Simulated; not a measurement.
## ZrPbO3 in I4/mcm, a phase reached by a soft mode: a soft mode frozen in

Aim: this structure of ZrPbO3 in I4/mcm, a phase reached by a soft mode is to be tested for unstable modes, and one is followed downhill.

Method: DFT LDA, scalar-relativistic, plane waves, PAW; PAW set soft_1.

The structure was built from a prototype and need not be the compound's stable phase.

## Step 1: Set-up

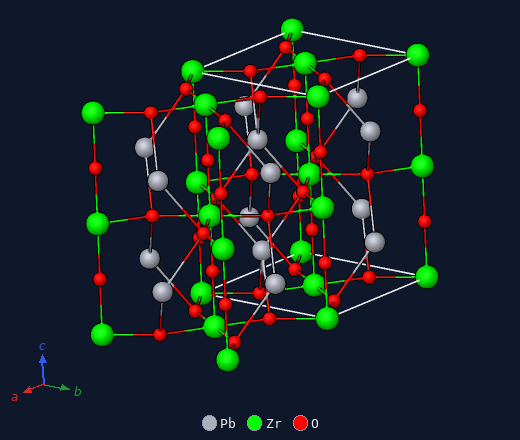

The starting structure, seen slightly off an axis (lead light grey, zirconium green, oxygen red). 2×1×1 cells are drawn. This picture shows the conventional cell, with its axes. Some periodic images of atoms are drawn too.

## Step 2: Linear response at the zone centre

This phase was reached earlier by freezing in an unstable mode of a structure of higher symmetry and relaxing. Its zone-centre modes can show that it is still unstable.

input.yaml reads:

```yaml
crystal:
  lattice:
    - [-2.8601501843, 2.8601501843, 4.1517477486]
    - [2.8601501843, -2.8601501843, 4.1517477486]
    - [2.8601501843, 2.8601501843, -4.1517477486]
  atoms:
    - { symbol: Pb, position: [0.75, 0.25, 0.5] }
    - { symbol: Pb, position: [0.25, 0.75, 0.5] }
    - { symbol: Zr, position: [0.0, 0.0, 0.0] }
    - { symbol: Zr, position: [0.5, 0.5, 0.0] }
    - { symbol: O, position: [0.6919149184, 0.1919149184, 0.8838298368] }
    - { symbol: O, position: [0.3080850816, 0.8080850816, 0.1161701633] }
    - { symbol: O, position: [0.75, 0.75, 0.0] }
    - { symbol: O, position: [0.25, 0.25, 0.0] }
    - { symbol: O, position: [0.1919149184, 0.3080850816, 0.5] }
    - { symbol: O, position: [0.8080850816, 0.6919149184, 0.5] }
kpoints:
  mp_grid: { grid: [8, 8, 8] }
hamiltonian:
  xc: lda
  pseudopotentials: { kind: paw, paw: { folder: soft_1 }, xc_functional: pbe }
scf:
  occupations: { method: fixed }
output:
  eigenvalues: true
phonons:
  method: dfpt
  dielectric: true
  rigid_motions: translations
```

Started as:

```sh
$ dft run input.yaml --threads 4 --pin off --max-ram 16384MiB --backend cpu --events-out ev --progress --plain --runs-dir out
```

Numbers of over 12 decimals in the logs are rounded to 6 here.

The program printed:

```text
Engine: dft, aarch64-unknown-linux-gnu
Pseudopotentials: kind: paw
Pseudopotential: Pb, paw, valence charge 14, recommended cutoff 420 eV (normal), soft_1/Pb.paw
Pseudopotential: Zr, paw, valence charge 12, recommended cutoff 420 eV (normal), soft_1/Zr.paw
Pseudopotential: O, paw, valence charge 6, recommended cutoff 420 eV (normal), soft_1/O.paw
Functional definition: SPW92
  exchange = slater_x
  correlation = pw_c
Crystal: 10 atoms, lattice volume = 135.853 Å³
Basis set: ecut = 420 eV, 2677 PW (Γ), exchange–correlation on 80×80×80 points (8 copies of the dense FFT grid, shifted against one another)
Bands: 54, of which v1, the nominal top of the filled ones, is band 44 counted from 1 (43 counted from 0)
Symmetry: 16 space group operations
k-points: 260 of 512 (irreducible under 1 space group operation, time reversal used)
Non-local potential: Pb, projectors of the file, l = 0: 2, l = 1: 2, l = 2: 2, l = 3: 1
Non-local potential: Zr, projectors of the file, l = 0: 3, l = 1: 2, l = 2: 2, l = 3: 1
Non-local potential: O, projectors of the file, l = 0: 2, l = 1: 2, l = 2: 1
PAW form: soft (Blöchl's): semilocal exchange-correlation on the pseudo side does not see the compensation charge
PAW frozen core: Pb, regenerated for the run's functional, and the local potential with it (the file was generated under x = pbe(κ = 0.804, μ = 0.219515), c = pbe(β = 0.066725))
PAW frozen core: Zr, regenerated for the run's functional, and the local potential with it (the file was generated under x = pbe(κ = 0.804, μ = 0.219515), c = pbe(β = 0.066725))
PAW frozen core: O, regenerated for the run's functional, and the local potential with it (the file was generated under x = pbe(κ = 0.804, μ = 0.219515), c = pbe(β = 0.066725))
PAW one-centre angular grid: Pb, 590 points (default); XC on 64 Gauss nodes
PAW one-centre angular grid: Zr, 590 points (default); XC on 64 Gauss nodes
PAW one-centre angular grid: O, 110 points (default); XC on 64 Gauss nodes
Initial density: superposition of atomic densities (chi_scale 0.1, normalization cell, long waves kept (reshape's long-wave potential 0.00 eV rms))
Initial wavefunctions: pseudopotential atomic-orbital guess
Functional: x = slater, c = lda
SCF iter   1: F=—  HF=-34707.295447 eV  |F-HF|=—  |Δ(HF+E_count)|=         —  Δρ=5.43e-2  dr2=6.58e0  ethr=3.10e-3  ⟨swp⟩=5.0  Hψ=44997  notcnv=0  defer=1863
preconditioner: auto → Resta (q_TF=auto, 2.538 Å⁻¹)  ε∞=4.5  [insulator: Δε(μ)=1.985 eV  Ē_g=15.630 eV  n_scr=34 (ndim 8)  ℏωp=29.2 eV  f_vac=0.000  ε∞_Penn≈4.5]
SCF iter   2: F=—  HF=-34705.671474 eV  |F-HF|=—  |Δ(HF+E_count)|=    1.62e0  Δρ=3.08e-2  dr2=1.93e0  ethr=3.10e-3  ⟨swp⟩=2.5  Hψ=24572  notcnv=0  defer=1515
SCF iter   3: F=—  HF=-34705.025292 eV  |F-HF|=—  |Δ(HF+E_count)|=   6.46e-1  Δρ=1.36e-2  dr2=2.73e-1  ethr=2.19e-3  ⟨swp⟩=2.8  Hψ=22530  notcnv=0  defer=1926
SCF iter   4: F=—  HF=-34704.962964 eV  |F-HF|=—  |Δ(HF+E_count)|=   6.23e-2  Δρ=4.44e-3  dr2=1.61e-2  ethr=3.10e-4  ⟨swp⟩=2.5  Hψ=22814  notcnv=0  defer=2064
SCF iter   5: F=—  HF=-34704.960236 eV  |F-HF|=—  |Δ(HF+E_count)|=   2.73e-3  Δρ=6.91e-4  dr2=7.60e-4  ethr=1.83e-5  ⟨swp⟩=2.0  Hψ=21724  notcnv=0  defer=2072
SCF iter   6: F=—  HF=-34704.960248 eV  |F-HF|=—  |Δ(HF+E_count)|=   1.26e-5  Δρ=5.67e-4  dr2=3.45e-4  ethr=8.64e-7  ⟨swp⟩=2.0  Hψ=22749  notcnv=0  defer=2052
SCF iter   7: F=—  HF=-34704.960185 eV  |F-HF|=—  |Δ(HF+E_count)|=   6.39e-5  Δρ=1.22e-4  dr2=2.08e-5  ethr=3.92e-7  ⟨swp⟩=2.0  Hψ=22244  notcnv=0  defer=1929
SCF iter   8: F=—  HF=-34704.960184 eV  |F-HF|=—  |Δ(HF+E_count)|=   1.08e-6  Δρ=2.28e-5  dr2=7.18e-7  ethr=2.36e-8  ⟨swp⟩=2.0  Hψ=19168  notcnv=0  defer=1061
SCF iter   9: F=—  HF=-34704.960183 eV  |F-HF|=—  |Δ(HF+E_count)|=   9.58e-7  Δρ=3.29e-6  dr2=2.14e-8  ethr=8.16e-10  ⟨swp⟩=2.1  Hψ=21709  notcnv=0  defer=879
SCF iter  10: F=—  HF=-34704.960183 eV  |F-HF|=—  |Δ(HF+E_count)|=   4.45e-9  Δρ=9.32e-7  dr2=1.32e-9  ethr=2.43e-11  ⟨swp⟩=2.0  Hψ=23056  notcnv=0  defer=879
SCF iter  11: F=-34704.960183 eV  HF=-34704.960183 eV  |F-HF|=4.37e-11  |Δ(HF+E_count)|=  8.73e-11  Δρ=2.48e-7  dr2=7.79e-11  ethr=1.00e-12  ⟨swp⟩=13.2  Hψ=103452  notcnv=0
SCF 1 converged in 11 iterations: F = -34704.960183 eV  dr2 = 7.79e-11
  greatest PAW one-centre occupation: 0.994 electrons in one spin orbital (limit 2), on the Zr atom at site 3 (counted from 0), in its partial waves of l = 0
NSCF: frozen V_eff on 3 k-points
DFPT response loops at Γ: preconditioner auto → Resta (q_TF=auto, 2.538 Å⁻¹)  ε∞=5.5 (no band partly filled); β = 1.00, the filter's whole step (`scf.mixing.beta` (0.50) is not read by the response loops at its default; to damp them type it under 1.00, their step now; it binds the ground state too); Broyden in place of MSR1
── the response to a field inside a basis, on 8×8×8 k-points: an SCF that follows is theirs, and a resumed run solves both again ──
Bands: 45, of which v1, the nominal top of the filled ones, is band 44 counted from 1 (43 counted from 0)
k-points: 56 of 512
Initial density: handed on by an earlier stage of this run
Initial wavefunctions: pseudopotential atomic-orbital guess (no wavefunctions were taken with the density)
Eigensolver: Dense (56 Hₖ)
SCF iter   1: F=—  HF=-34704.727270 eV  |F-HF|=—  |Δ(HF+E_count)|=         —  Δρ=5.54e-4  dr2=1.07e-4  ethr=1.00e-1
preconditioner: auto → Resta (q_TF=auto, 2.538 Å⁻¹)  ε∞=5.2  [insulator: Δε(μ)=2.145 eV  Ē_g=14.294 eV  n_scr=34 (ndim 8)  ℏωp=29.2 eV  f_vac=0.000  ε∞_Penn≈5.2]
SCF iter   2: F=—  HF=-34704.727302 eV  |F-HF|=—  |Δ(HF+E_count)|=   3.15e-5  Δρ=2.89e-4  dr2=3.38e-5  ethr=1.21e-7
SCF iter   3: F=—  HF=-34704.727318 eV  |F-HF|=—  |Δ(HF+E_count)|=   1.65e-5  Δρ=1.24e-4  dr2=1.13e-5  ethr=3.84e-8
SCF iter   4: F=—  HF=-34704.727316 eV  |F-HF|=—  |Δ(HF+E_count)|=   1.70e-6  Δρ=1.42e-5  dr2=1.34e-7  ethr=1.28e-8
SCF iter   5: F=-34704.727316 eV  HF=-34704.727316 eV  |F-HF|=7.43e-8  |Δ(HF+E_count)|=   4.05e-8  Δρ=9.19e-6  dr2=8.99e-8  ethr=1.53e-10
SCF 1 converged in 5 iterations: F = -34704.727316 eV  dr2 = 8.99e-8
DFPT response loops at Γ: preconditioner auto → Resta (q_TF=auto, 2.538 Å⁻¹)  ε∞=5.3 (no band partly filled); β = 1.00, the filter's whole step (`scf.mixing.beta` (0.50) is not read by the response loops at its default; to damp them type it under 1.00, their step now; it binds the ground state too); Broyden in place of MSR1
SCF converged after 11 iterations
Free energy (F): -34704.960183 eV
Harris-Foulkes:  -34704.960183 eV  (|F-HF|=4.37e-11)
Internal energy: -34704.960183 eV  (E = F + TS)
E sigma→0 (E₀):  -34704.960183 eV
Fermi energy:    10.564274 eV
--- Per-component energies (eV) ---
  E_band       = -193.157360
  E_kinetic    = 2227.427588
  E_local      = -4666.106476  (includes V_loc(G=0)·N_el)
  E_nonlocal   = 1096.225211
  E_hartree    = 1665.884363
  E_xc         = -1145.695426
  E_vxc        = -1194.783259  (∫ρ·V_xc dr)
  E_paw        = -26796.251828  (= ΣΔE_a)
  E_vpaw       = -987.693716  (= ΣTr[D̂ρ^β])
  E_aug_tail   = 0.004648  (compensation charges beyond the density's cutoff)
  E_ewald      = -7087.615345
  E_core_change = 1.167081  (= ΣΔE_core)
  E_smearing   = -0.000000  (= −TS)
  E_closure    = 0.000000  (closes the sum)
  Σ components = -34704.960183   (vs F -34704.960183, Δ=0.00e0)
--- Band table (eV; the first three rows and the last of 260) ---
  k-point 0: bands = [... 40 lower, 9.6291, 9.6705, 9.7416, 9.7416, 13.6719, 13.6719, 14.0468, 16.1471, ... 6 higher]
  k-point 1: bands = [... 40 lower, 9.5532, 9.6506, 9.7975, 9.8127, 13.6586, 13.9662, 14.3062, 15.7409, ... 6 higher]
  k-point 2: bands = [... 40 lower, 9.4770, 9.5226, 9.7390, 9.8513, 13.6299, 14.4092, 14.6013, 14.7871, ... 6 higher]
  k-point 259: bands = [... 40 lower, 9.1067, 9.5981, 9.5981, 10.5643, 14.0486, 14.3177, 14.6442, 14.6442, ... 6 higher]
--- Phonons (Γ-DFPT): 8 representative perturbations + reference, on 260 of 512 k-points (Σ response iterations 31) ---
  k mesh reduced under 1 symmetry operation, with k and −k counted as one. Each operation leaves every solved perturbation unchanged. A smaller set is not considered because the run solves the response to a homogeneous field
  ASR residual: 9.964e-5 → 0.000e0 eV/Å²; symmetrization residual: 6.024e-6 eV/Å²
  ASR residual per site (eV/Å²): 5.94e-5 5.94e-5 8.88e-5 8.88e-5 9.96e-5 9.96e-5 9.54e-5 9.54e-5 9.96e-5 9.96e-5
  Γ frequencies (cm⁻¹): -100.63 -100.63 -89.89 -62.08 -62.08 0.00 0.00 0.00 58.36 76.16 76.16 160.98 160.98 166.64 203.27 203.27 236.53 265.47 292.46 298.45 298.45 303.66 303.66 343.46 499.24 499.24 527.12 566.14 569.92 798.79
  ε∞ (high-frequency dielectric tensor):
        6.650695    -0.000000     0.000000
       -0.000000     6.650695    -0.000000
        0.000000    -0.000000     6.879337
  softest optical mode at Γ: -100.63 cm⁻¹; the repairs (sum rule, projections) moved no ω² at Γ by more than (2.25 cm⁻¹)²
  Born effective charges Z* (e; rows j = field, columns β = displacement):
    site 0:
         3.39624    0.00000   -0.00000
         0.00000    3.39624    0.00000
         0.00000   -0.00000    4.39003
    site 1:
         3.39624    0.00000    0.00000
         0.00000    3.39624    0.00000
         0.00000    0.00000    4.39003
    site 2:
         5.93363   -0.02235    0.00000
         0.02235    5.93363   -0.00000
         0.00000    0.00000    5.97368
    site 3:
         5.93363    0.02235    0.00000
        -0.02235    5.93363   -0.00000
         0.00000    0.00000    5.97368
    site 4:
        -3.43213    1.11503    0.00000
         1.11503   -3.43213   -0.00000
        -0.00000    0.00000   -2.75627
    site 5:
        -3.43213    1.11503   -0.00000
         1.11503   -3.43213   -0.00000
         0.00000   -0.00000   -2.75627
    site 6:
        -2.46561    0.00000    0.00000
         0.00000   -2.46561   -0.00000
         0.00000   -0.00000   -4.85117
    site 7:
        -2.46561    0.00000    0.00000
         0.00000   -2.46561   -0.00000
        -0.00000    0.00000   -4.85117
    site 8:
        -3.43213   -1.11503   -0.00000
        -1.11503   -3.43213    0.00000
         0.00000    0.00000   -2.75627
    site 9:
        -3.43213   -1.11503    0.00000
        -1.11503   -3.43213    0.00000
        -0.00000    0.00000   -2.75627
  Z* charge neutrality: 1.641e-2 e pre-enforcement
  solved inside a basis spanned on kpoints, on 8×8×8 k-points, its susceptibility summed on 12×12×14: ε∞ is read to err by 2.7e-2, Z* by 2.6e-2 e (field_mesh: kpoints solves on kpoints); Z* is corrected for what the basis lacks
  optical modes at Γ without the LO–TO term, one row a degenerate level:
      ω (cm⁻¹)  modes    IR ((D/Å)²/amu)
       -100.63      2             0.0000
        -89.89      1            55.4119
        -62.08      2            65.6074
         58.36      1             0.0000
         76.16      2             0.0000
        160.98      2            32.5285
        166.64      1            33.8250
[...]
optical modes at Γ + LO–TO along q̂ = [1.0000, 0.0000, 0.0000]:
      ω (cm⁻¹)  modes    IR ((D/Å)²/amu)
[...]
optical modes at Γ + LO–TO along q̂ = [0.0000, 1.0000, 0.0000]:
      ω (cm⁻¹)  modes    IR ((D/Å)²/amu)
[...]
optical modes at Γ + LO–TO along q̂ = [0.0000, 0.0000, 1.0000]:
      ω (cm⁻¹)  modes    IR ((D/Å)²/amu)
[...]
236.53      1             0.0000
        265.47      1             0.0000
        292.46      1             0.0000
        298.45      2            13.9148
        303.66      2             0.0000
        343.46      1             0.0000
        359.04      1            23.1925
        499.24      2            79.7900
        566.14      1             0.0000
        569.92      1             0.0000
        680.07      1           110.1413
        798.79      1             0.0000
```

The job ended after 15 min (4 threads of Arm Neoverse V1, shared host; peak memory 6.9 GiB; 58 min of CPU time).

Numbers from this step:

* gap on the k-mesh: 2.013 eV
* volume per atom: 13.59 Å³
* sum-rule residual before enforcement: 9.96e-5 eV/Å²
* miss of the charge sum rule: 0.01641 e
* estimated error of the dielectric tensor: 0.02694
* estimated error of the Born charges: 0.02649 e
* point group: 4/mmm
* highest optical mode at the zone centre (no LO-TO term): 798.8 cm⁻¹
* lowest optical zone-centre mode: -100.6 cm⁻¹
* mean high-frequency dielectric constant: 6.727
* largest Born charge (third of the trace): 5.947 e
* top of the zone-centre spectrum with the field: 798.8 cm⁻¹

Without the LO-TO term. Patterns of degenerate modes are one choice out of their space. Modes at Γ, with each element's share of the kinetic energy (negative means imaginary):

```tsv
mode	frequency (cm⁻¹)	symmetry	Pb %	Zr %	O %
1	-100.6	Eg	17	0	83
2	-100.6	Eg	17	0	83
3	-89.9	A2u	28	5	67
4	-62.1	Eu	27	7	65
5	-62.1	Eu	27	7	65
6	0.0	acoustic	60	26	14
7	0.0	acoustic	60	26	14
8	0.0	acoustic	60	26	14
9	58.4	B2g	99	0	1
10	76.2	Eg	81	0	19
11	76.2	Eg	81	0	19
12	161.0	Eu	12	53	34
13	161.0	Eu	12	53	34
14	166.6	A2u	12	65	23
15	203.3	Eu	0	19	80
16	203.3	Eu	0	19	80
17	236.5	B1u	0	0	100
18	265.5	A1g	0	0	100
19	292.5	A1u	0	100	0
20	298.4	Eu	0	90	9
21	298.4	Eu	0	90	9
22	303.7	Eg	1	0	99
23	303.7	Eg	1	0	99
24	343.5	B2g	1	0	99
25	499.2	Eu	0	4	96
26	499.2	Eu	0	4	96
27	527.1	A2u	0	4	96
28	566.1	B1g	0	0	100
29	569.9	A2g	0	0	100
30	798.8	A2g	0	0	100
```

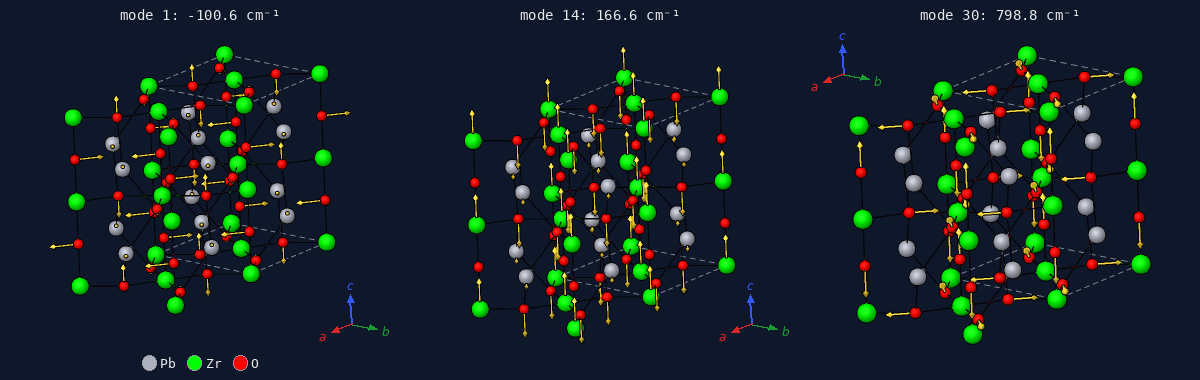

Displacement patterns of modes 1, 14 and 30 at Γ; arrows are exaggerated. 2×1×1 conventional cells are drawn. Some periodic images of atoms are drawn too.

Before it was imposed, the acoustic sum rule was missed by 1.0e-4 eV/Å² and the charge sum rule by 0.016 e. Small misses are needed for a sound result but don't prove that mesh and cutoff are converged. The lowest optical mode is imaginary, 100.6i cm⁻¹, so the energy falls along it.

## Step 3: The mode frozen in, largest atomic shift 0 Å

The mode followed lies at Γ with frequency 100.6i cm⁻¹ and is 2-fold degenerate, the softest among the wavevectors solved. At small amplitude the distorted cell has space group no. 12 by a symmetry search on the positions. The undistorted cell that holds it gives the zero of energy on the same k mesh.

input.yaml, as its differences from that of step 2:

```diff
@@ -22,8 +22,6 @@
 scf:
-  occupations: { method: fixed }
+  occupations: { method: gaussian, width: 0.02 }
 output:
+  forces: true
+  stress: true
   eigenvalues: true
-phonons:
-  method: dfpt
-  dielectric: true
-  rigid_motions: translations
```

The program printed:

```text
[...]
Crystal: 10 atoms, lattice volume = 135.853 Å³
Basis set: ecut = 420 eV, 2677 PW (Γ)
Bands: 54, of which v1, the nominal top of the filled ones, is band 44 counted from 1 (43 counted from 0)
Symmetry: 16 space group operations
[...]
k-points: 59 of 512
[...]
k-point 0: bands = [... 40 lower, 9.6290, 9.6705, 9.7416, 9.7416, 13.6719, 13.6719, 14.0468, 16.1471, ... 4 higher]
  k-point 1: bands = [... 40 lower, 9.5531, 9.6505, 9.7974, 9.8126, 13.6586, 13.9662, 14.3062, 15.7408, ... 4 higher]
  k-point 2: bands = [... 40 lower, 9.4769, 9.5226, 9.7390, 9.8513, 13.6299, 14.4092, 14.6013, 14.7871, ... 4 higher]
  k-point 58: bands = [... 40 lower, 9.1067, 9.5981, 9.5981, 10.5642, 14.0486, 14.3176, 14.6442, 14.6442, ... 4 higher]
[key lines of the parts left out:]
SCF converged after 8 iterations
Free energy (F): -34704.960177 eV
Fermi energy:    11.570654 eV
P = ⅓ Tr σ = -0.0065 GPa (-0.065 kbar)
```

Elapsed: 6.8 s, on 4 threads; peak memory 0.66 GiB; 26 s of CPU time.

Numbers from this step:

| Item | Value |
| --- | --- |
| pressure | -0.006480 GPa |
| energy from the undistorted cell | 0 meV/atom |

At this level the gap is 2.01 eV on the k-mesh of the self-consistent run, which can miss the band edges.

## Step 4: The mode frozen in, largest atomic shift 0.22 Å

The atoms are moved along the unstable eigenvector, the largest shift by 0.22 Å, with the cell fixed.

input.yaml, the sections that differ from step 3:

```yaml
crystal:
  lattice:
    - [-2.8601501843, 2.8601501843, 4.1517477486]
    - [2.8601501843, -2.8601501843, 4.1517477486]
    - [2.8601501843, 2.8601501843, -4.1517477486]
  atoms:
    - { symbol: Pb, position: [0.7456366272, 0.2543633728, 0.5] }
    - { symbol: Pb, position: [0.2543633728, 0.7456366272, 0.5] }
    - { symbol: Zr, position: [0.0, 0.0, 0.0] }
    - { symbol: Zr, position: [0.5, 0.5, 0.0] }
    - { symbol: O, position: [0.6919149184, 0.1919149184, 0.8838298368] }
    - { symbol: O, position: [0.3080850816, 0.8080850816, 0.1161701633] }
    - { symbol: O, position: [0.7228050134, 0.7228050134, -0.0543899732] }
    - { symbol: O, position: [0.2771949866, 0.2771949866, 0.0543899732] }
    - { symbol: O, position: [0.1718326976, 0.2880028608, 0.5] }
    - { symbol: O, position: [0.8281673024, 0.7119971392, 0.5] }
# kpoints, hamiltonian, scf, output: as in step 3
```

The program printed:

```text
[...]
Crystal: 10 atoms, lattice volume = 135.853 Å³
Basis set: ecut = 420 eV, 2677 PW (Γ)
Bands: 54, of which v1, the nominal top of the filled ones, is band 44 counted from 1 (43 counted from 0)
Symmetry: 4 space group operations
[...]
k-points: 150 of 512
[...]
k-point 0: bands = [... 40 lower, 9.5977, 9.6885, 9.7471, 9.7601, 13.6317, 13.6892, 14.0106, 16.0754, ... 4 higher]
  k-point 1: bands = [... 40 lower, 9.5763, 9.6095, 9.7713, 9.8537, 13.6230, 13.9765, 14.2653, 15.7102, ... 4 higher]
  k-point 2: bands = [... 40 lower, 9.4319, 9.5232, 9.7905, 9.8122, 13.6028, 14.3986, 14.5942, 14.7499, ... 4 higher]
  k-point 149: bands = [... 40 lower, 9.0280, 9.5550, 9.5680, 10.6254, 13.9762, 14.2988, 14.5904, 14.6740, ... 4 higher]
[key lines of the parts left out:]
SCF converged after 8 iterations
Free energy (F): -34704.995416 eV
Fermi energy:    11.610205 eV
P = ⅓ Tr σ = -0.2875 GPa (-2.875 kbar)
```

It took 17 s on 4 threads; peak memory 0.98 GiB; 67 s of CPU time.

This step gave:

```yaml
pressure: -0.2875 GPa
gap_on_the_k_mesh: 1.970 eV
energy_from_the_undistorted_cell: -3.524 meV/atom
```

The energy, extrapolated to zero smearing, is -3.52 meV/atom against the undistorted cell.

The run ends at a pressure of -0.29 GPa, with forces up to 0.25 eV/Å.

## Step 5: Energy along the mode, all amplitudes (two of the runs are shown above)

An imaginary frequency means negative curvature, so the energy should fall and then rise again as anharmonic terms take over.

This step gave:

```
depth at the lowest point sampled  : 3.524 meV/atom
largest atomic shift at that point : 0.22 Å
```

The energy from the parent by largest atomic shift:

```tsv
largest atomic shift (Å)	energy from the parent (meV/atom)
0.000	0
0.040	-0.18
0.080	-0.692
0.140	-1.90
0.220	-3.52
0.320	-3.14
0.450	8.28
```

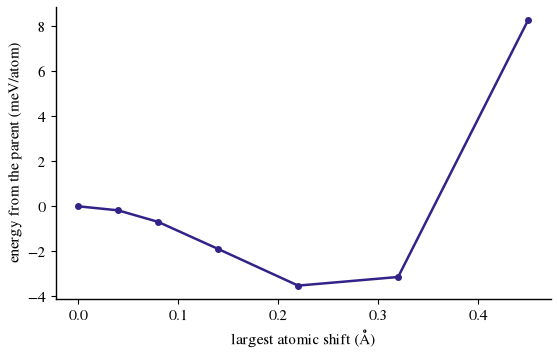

Energy from the parent, plotted against largest atomic shift.

Displacement at unit largest shift by atom:

```tsv
atom	x (Å)	y (Å)	z (Å)	size
Pb1	0.113	-0.113	0.000	0.160
Pb2	-0.113	0.113	0.000	0.160
Zr3	0.000	0.000	0.000	0.000
Zr4	0.000	0.000	0.000	0.000
O5	0.000	0.000	0.000	0.000
O6	0.000	0.000	0.000	0.000
O7	-0.707	-0.707	0.000	1.000
O8	0.707	0.707	0.000	1.000
O9	0.000	0.000	-0.758	0.758
O10	0.000	0.000	0.758	0.758
```

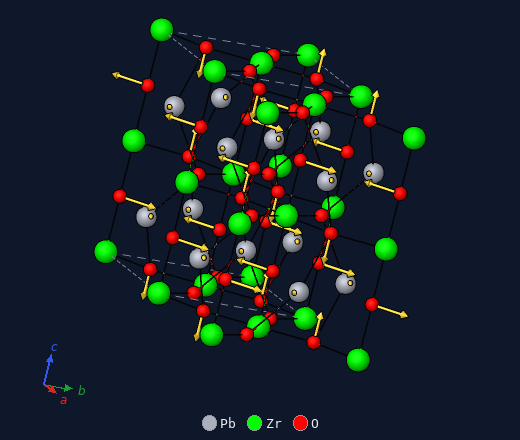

Displacement at unit largest shift as arrows, the longest 1.000 Å. 2×1×1 conventional cells are drawn. Some periodic images of atoms are drawn too.

The lowest of the steps tried is at 0.22 Å, 3.52 meV/atom below the parent; the bottom of the well need not coincide with a step.

[end of part 1 of 3]

[Logs are printed without paths, hosts, clocks, repeated set-up lines and the standing remarks that a program may print on its own settings, such as how far it seeks lower states.]

[Hosts, paths, dates, database ids (printed as entryN), source tags and the programs' standing remarks are cut or masked in the printed files.]
